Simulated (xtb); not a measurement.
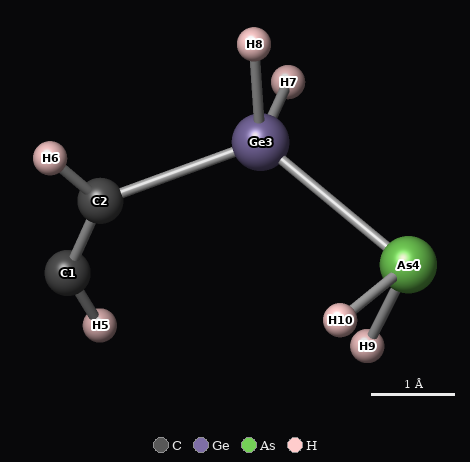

Figure 1. The structure (ball-and-stick view, seen at a tilt; atoms are numbered from 1 in the order of the input). Sticks mark near contacts.

Run report: C₂H₆AsGe (charge +1), energy and gradient calculation

System: C₂H₆AsGe, charge +1.
Method: GFN0-xTB (xtb 6.7.1).

The geometry is that of the parent species in another charge or spin state. The geometry comes from this level: GFN2-xTB.

## Input file (start.xyz)
```
10

C     -1.43972     1.53087    -0.68909
C     -0.29415     1.47883    -0.14758
Ge     0.98185    -0.17178    -0.15300
As     0.28940    -2.24908     0.83974
H     -2.11410     0.90004    -1.22130
H      0.19435     2.28381     0.37757
H      1.40055    -0.42772    -1.60809
H      2.31364     0.33636     0.43116
H     -1.03923    -2.15057     0.14694
H     -0.29258    -1.53075     2.02366
```

Run on 1 thread of Intel Xeon (Sapphire Rapids), 16 GiB of memory available, shared host.

Command:
```bash
xtb start.xyz --grad --gfn 0 -c 1 --uhf 0 --json > out.txt
```

## Log
```
* xtb version 6.7.1
   ID    Z sym.   atoms
    1    6 C      1, 2
    2   32 Ge     3
    3   33 As     4
    4    1 H      5-10

           -------------------------------------------------
          |                Calculation Setup                |
           -------------------------------------------------

          program call               : xtb start.xyz --grad --gfn 0 -c 1 --uhf 0 --json
          coordinate file            : start.xyz
          omp threads                :                     1

           -------------------------------------------------
          |                 G F N 0 - x T B                 |
           -------------------------------------------------

      * Hamiltonian:
        H0-scaling (s, p, d)           2.000000    2.486800    2.270000
        zeta-weighting                 1.000000
      * Dispersion:
        s8                             2.850000
        a1                             0.800000
        a2                             4.600000
        s9                             0.000000
      * Repulsion:
        kExp                           1.500000
        rExp                           1.000000
      * Coulomb:
        alpha                          0.000000
        third order                    atomic
        anisotropic                    false
      * Polar bond correction:
        rad-shift                      0.053700
        strength                      -0.012900
        en-exp                         3.484700
        en-scale                       0.509700

          ...................................................
          :                      SETUP                      :
          :.................................................:
          :  # basis functions                  40          :
          :  # atomic orbitals                  38          :
          :  # shells                           22          :
          :  # electrons                        22          :
          :  electronic temp.          300.0000000     K    :
          :  accuracy                    1.0000000          :
          :  -> integral cutoff          0.2500000E+02      :
          :  -> integral neglect         0.1000000E-07      :
          ...................................................
  Checking positiv definite overlap ...  done.

         #    Occupation            Energy/Eh            Energy/eV
      -------------------------------------------------------------
         1        2.0000           -0.6464239             -17.5901
       ...           ...                  ...                  ...
         5        2.0000           -0.5263466             -14.3226
         6        2.0000           -0.5002556             -13.6126
         7        2.0000           -0.4924468             -13.4002
         8        2.0000           -0.4904715             -13.3464
         9        2.0000           -0.4711832             -12.8215
        10        2.0000           -0.4574348             -12.4474
        11        2.0000           -0.4268635             -11.6155 (HOMO)
        12                         -0.3554228              -9.6715 (LUMO)
        13                         -0.2572634              -7.0005
        14                         -0.2337801              -6.3615
        15                         -0.2169630              -5.9039
        16                         -0.1593161              -4.3352
       ...                                ...                  ...
        38                          1.6902914              45.9952
      -------------------------------------------------------------
                  HL-Gap            0.0714406 Eh            1.9440 eV
             Fermi-level            0.0000000 Eh            0.0000 eV

 EHT (total)                   0 d,  0 h,  0 min,  0.002 sec
 EHT setup                      ...        0 min,  0.000 sec (  2.114%)
 Coordination number            ...        0 min,  0.000 sec (  0.800%)
 EEQ model density              ...        0 min,  0.000 sec (  0.964%)
 D4 Dispersion                  ...        0 min,  0.000 sec (  3.232%)
 Integral evaluation            ...        0 min,  0.001 sec ( 31.601%)
 Cholesky factorization         ...        0 min,  0.000 sec (  0.922%)
 Zeroth order Hamiltonian       ...        0 min,  0.000 sec ( 10.460%)
 Gradient calculation           ...        0 min,  0.001 sec ( 47.699%)

         :::::::::::::::::::::::::::::::::::::::::::::::::::::
         ::                     SUMMARY                     ::
         :::::::::::::::::::::::::::::::::::::::::::::::::::::
         :: total energy             -10.316654796051 Eh    ::
         :: gradient norm              0.078944136943 Eh/a0 ::
         :: HOMO-LUMO gap              1.943998685596 eV    ::
         ::.................................................::
         :: H0 energy                -11.729344010936 Eh    ::
         :: repulsion energy           0.146938829244 Eh    ::
         :: electrostat energy         1.267970300357 Eh    ::
         :: -> Gsolv                   0.000000000000 Eh    ::
         ::    -> Gsasa                0.000000000000 Eh    ::
         ::    -> Gshift               0.000000000000 Eh    ::
         :: dispersion energy         -0.002219914716 Eh    ::
         :: short-range corr.          0.000000000000 Eh    ::
         :: add. restraining           0.000000000000 Eh    ::
         :: total charge               1.000000000000 e     ::
         :::::::::::::::::::::::::::::::::::::::::::::::::::::

           -------------------------------------------------
          |                Property Printout                |
           -------------------------------------------------

    * Orbital Energies and Occupations

         #    Occupation            Energy/Eh            Energy/eV
      -------------------------------------------------------------
         1        2.0000           -0.6464239             -17.5901
         2        2.0000           -0.6377180             -17.3532
         3        2.0000           -0.6238758             -16.9765
         4        2.0000           -0.5916524             -16.0997
         5        2.0000           -0.5263466             -14.3226
         6        2.0000           -0.5002556             -13.6126
         7        2.0000           -0.4924468             -13.4002
         8        2.0000           -0.4904715             -13.3464
         9        2.0000           -0.4711832             -12.8215
        10        2.0000           -0.4574348             -12.4474
        11        2.0000           -0.4268635             -11.6155 (HOMO)
        12                         -0.3554228              -9.6715 (LUMO)
        13                         -0.2572634              -7.0005
        14                         -0.2337801              -6.3615
        15                         -0.2169630              -5.9039
        16                         -0.1593161              -4.3352
        17                         -0.1465783              -3.9886
        18                         -0.1247803              -3.3954
        19                         -0.1073416              -2.9209
        20                         -0.1036831              -2.8214
        21                         -0.0993692              -2.7040
        22                         -0.0862952              -2.3482
       ...                                ...                  ...
        38                          1.6902914              45.9952
      -------------------------------------------------------------
                  HL-Gap            0.0714406 Eh            1.9440 eV
             Fermi-level            0.0000000 Eh            0.0000 eV

     #   Z          covCN         q      C6AA      α(0)
     1   6 C        1.915    -0.048    32.957     9.261
     2   6 C        2.759    -0.260    36.983     9.927
     3  32 Ge       3.653     0.611   174.558    23.578
     4  33 As       2.881    -0.048   238.220    28.045
     5   1 H        0.927     0.221     0.999     1.563
     6   1 H        0.926     0.242     0.909     1.491
     7   1 H        0.928     0.005     2.965     2.693
     8   1 H        0.927     0.002     3.017     2.716
     9   1 H        0.972     0.133     1.509     1.920
    10   1 H        0.971     0.141     1.447     1.880

 Mol. C6AA /au·bohr⁶  :       2324.978746
 Mol. C8AA /au·bohr⁸  :     124301.554745
 Mol. α(0) /au        :         83.073350

Wiberg/Mayer (AO) data.
largest (>0.10) Wiberg bond orders for each atom

 ---------------------------------------------------------------------------
     #   Z sym  total        # sym  WBO       # sym  WBO       # sym  WBO
 ---------------------------------------------------------------------------
     1   6 C    3.724 --     2 C    2.402     5 H    0.961     3 Ge   0.208
     2   6 C    3.956 --     1 C    2.402     6 H    0.902     3 Ge   0.587
     3  32 Ge   3.687 --     4 As   1.000     8 H    0.862     7 H    0.859
                             2 C    0.587     1 C    0.208
     4  33 As   3.085 --     3 Ge   1.000    10 H    0.913     9 H    0.913
     5   1 H    0.989 --     1 C    0.961
     6   1 H    0.980 --     2 C    0.902
     7   1 H    0.971 --     3 Ge   0.859
     8   1 H    0.971 --     3 Ge   0.862
     9   1 H    0.974 --     4 As   0.913
    10   1 H    0.974 --     4 As   0.913
 ---------------------------------------------------------------------------

Topologies differ in total number of bonds
Writing topology from bond orders to xtbtopo.mol

 dipole moment from electron density (au)
     X       Y       Z
  -1.0573   1.1361  -0.3411  total (Debye):    4.039

           -------------------------------------------------
          | TOTAL ENERGY              -10.316654796051 Eh   |
          | GRADIENT NORM               0.078944136943 Eh/α |
          | HOMO-LUMO GAP               1.943998685596 eV   |
           -------------------------------------------------

------------------------------------------------------------------------
------------------------------------------------------------------------
 total:
 *  cpu-time:     0 d,  0 h,  0 min,  0.010 sec
 * ratio c/w:     1.000 speedup
 SCF:
 *  cpu-time:     0 d,  0 h,  0 min,  0.003 sec
 * ratio c/w:     1.000 speedup
```

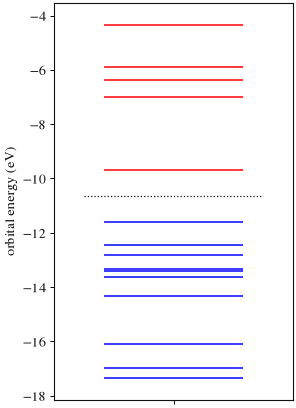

Figure 2. Orbital energies near the frontier; the dotted line parts filled from empty levels, and levels within 0.02 eV of each other stand side by side. Highest filled −11.62 eV, lowest empty −9.67 eV, 1.95 eV apart.

## Key numbers

```csv
quantity,value
outcome,converged
electrons treated,22
total energy,−10.316655 hartree
dispersion energy,−0.002220 hartree
basis functions,40
largest force,3.178 eV/Å
HOMO,−11.62 eV
LUMO,−9.67 eV
peak memory,0.069 GiB
```
